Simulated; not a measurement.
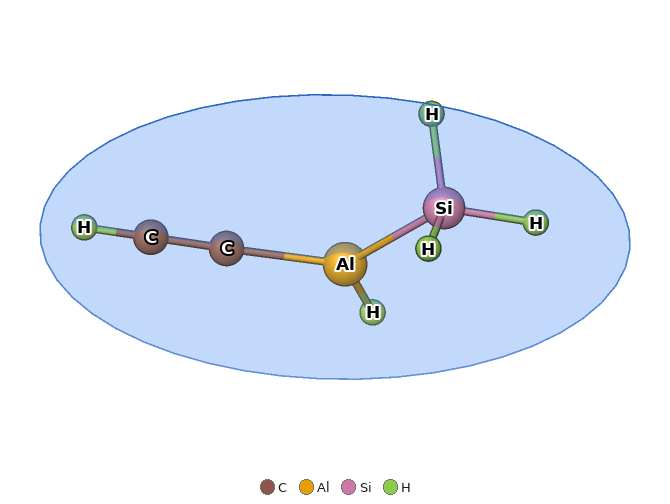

All proper rotation axes (lines) and mirror planes (discs) of the structure are drawn in. Atoms fade into the background with distance from the viewer. Computed geometry: PBE-D4/def2-SVP optimisation. No frequency run is at hand to confirm it as a minimum.

Name the symmetry elements and the point group.

It has 1 mirror plane. Point group Cs. The group has 2 operations. The geometry is achiral, and symmetry allows a dipole moment.

The calculation behind this (9 atoms in its input) took 16 s of wall time on 2 threads of Intel Xeon Platinum 8175M. The host was shared, and the program was a development build.
